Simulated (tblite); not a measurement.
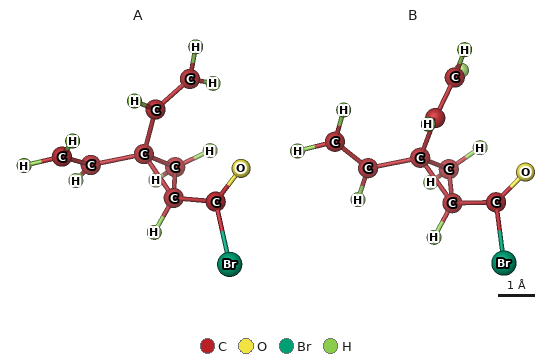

Two geometries of C8H9BrO, drawn at one scale. One is the start of a relaxation, the other its converged end. A ball-and-stick model, seen face on.

Theory: GFN2-xTB geometry optimisation, gas phase in tblite. 

Which geometry has the lower energy?

Answer. Structure B is the relaxed one. After 132 geometry steps the energy has fallen by 0.497 eV. An H atom moves most after the best rigid fit: 1.11 Å. By element the largest moves are H 1.11 Å, C 0.52 Å, O 0.48 Å, Br 0.14 Å. Near-neighbour distances that change, for instance: C–C 1.481 → 1.552 Å, Br–C 1.925 → 1.992 Å, C–H 1.119 → 1.079 Å, C–C 1.482 → 1.447 Å. Among the angles between lasting bonds that change: C–C–H 111.6° → 118.9°, C–C–O 125.0° → 130.8°, C–C–H 120.5° → 115.0°. Among other motions, torsion angles change about C–C by about 40°, C–C by about 30°. The run took 1.2 s on 1 thread of Arm Neoverse V1, on a shared host.
